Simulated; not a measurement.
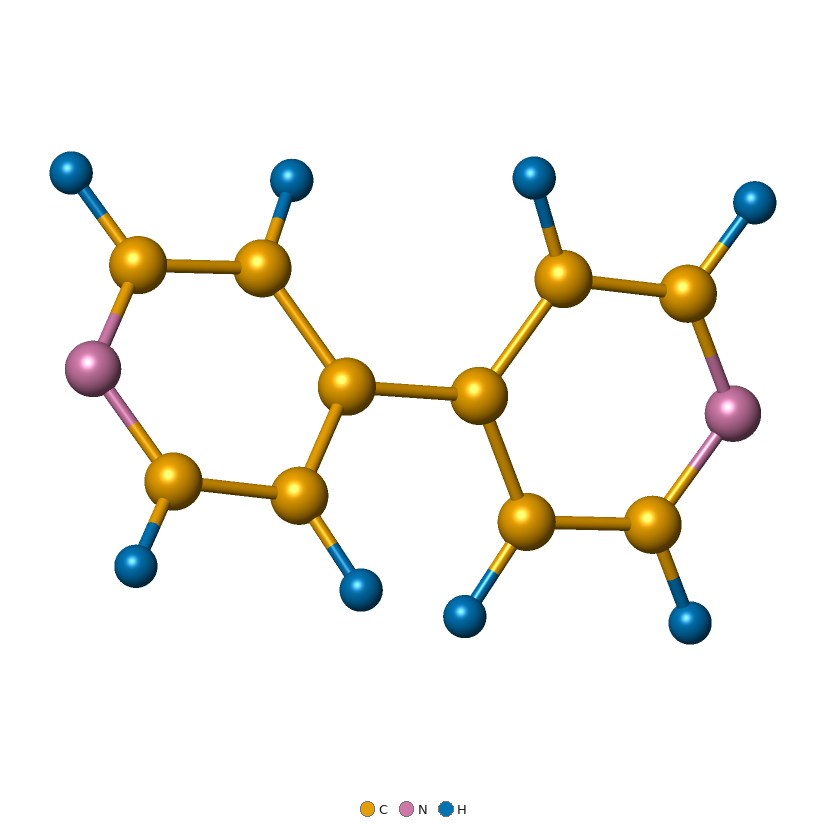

(Drawn from a calculation with the program.)

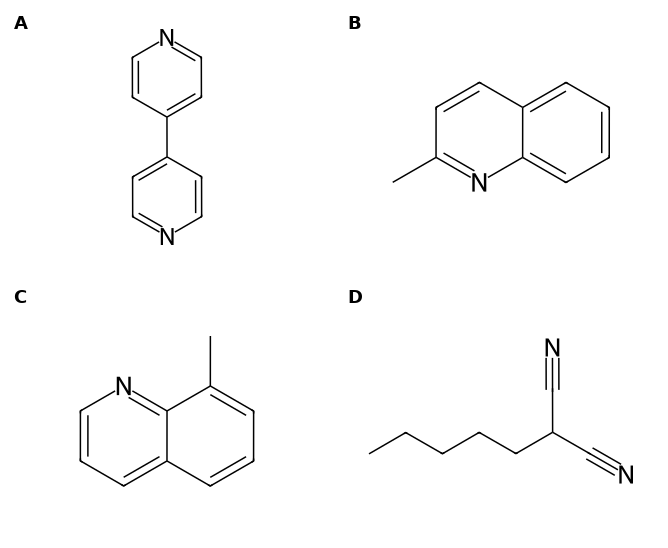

Question: The first picture shows one of the molecules drawn in the second. Which?

Answer: A, `c1cc(-c2ccncc2)ccn1`.

Timing: 4 timed runs behind this (inputs of 20 to 22 atoms) took 14 to 22 s of wall time each, on one NVIDIA H100 GPU, with 4 threads of AMD EPYC 7R13. The hosts and some GPUs were shared, and the program was a development build.
